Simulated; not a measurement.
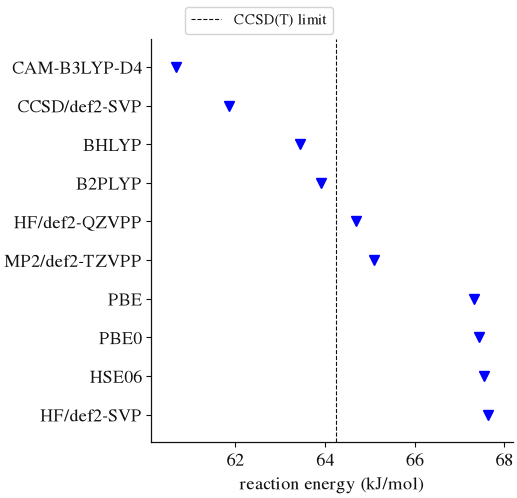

Electronic reaction energy of C₃H₉ClSi (C[Si](C)(C)Cl) + NH₃ (N) → C₃H₁₁NSi (C[Si](C)(C)N) + HCl (Cl) (SMILES in brackets) at several levels (functionals in def2-TZVPP unless a basis is named), isolated molecules at PBE0-D4 triple-zeta geometries, minima by their frequencies, no zero-point or thermal terms. The line is frozen-core CCSD(T) at the basis limit (MP2 extrapolated from triple and quadruple zeta, plus CCSD(T) less MP2 in a smaller set). B2PLYP holds a correlation term that converges slowly with the basis, so part of the distance to the limit is basis error. No dispersion term is added to BHLYP, B2PLYP, PBE, PBE0 and HSE06. The distance of CCSD/def2-SVP, MP2/def2-TZVPP and HF/def2-SVP to the limit includes basis error.

**Which level comes closest to the line (CCSD(T) limit), and which misses most?**

Closest B2PLYP (63.9 kJ/mol), against 64.2 kJ/mol; farthest CAM-B3LYP-D4 (60.7 kJ/mol).

**What range do the values span, the line included?**

From 60.7 kJ/mol (CAM-B3LYP-D4) to 67.6 kJ/mol (HF/def2-SVP).
